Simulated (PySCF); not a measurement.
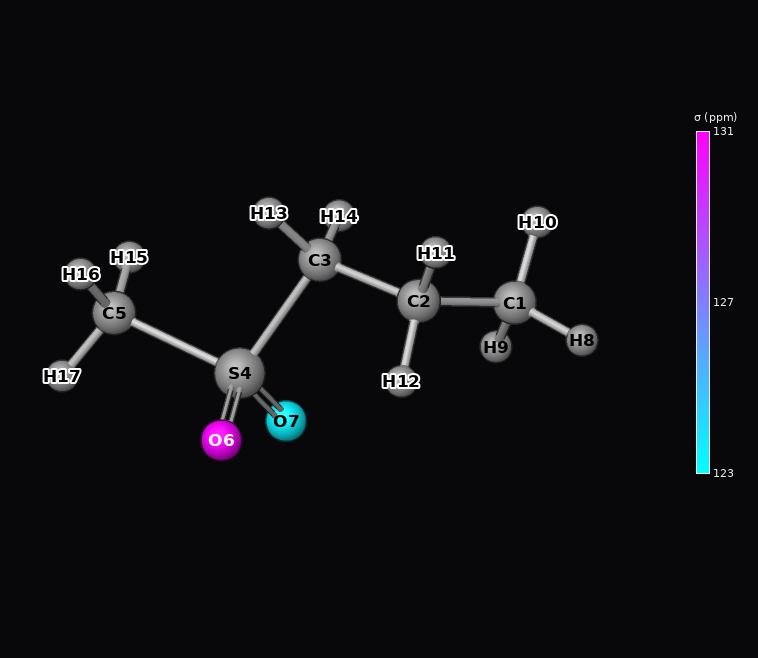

Atoms are coloured by their isotropic NMR shieldings (O only, the others grey). Geometry: an image of a reaction path computed with GFN2-xTB, not a minimum. Level of theory: GIAO PBE0/pcSseg-1 NMR shielding, non-relativistic, gas phase (PySCF 2.14.0).

Give the isotropic NMR shieldings of the O atoms atom by atom.

```
atom  σ (ppm)
  O6    130.8
  O7    123.5
```

Time and hardware: the PBE0/pcSseg-1 NMR shielding run behind this (17 atoms in its input) took 57 s of wall time on one thread of Intel Xeon at 2.5 GHz, with a peak memory of 0.83 GiB. The host was shared, so the time is rough.
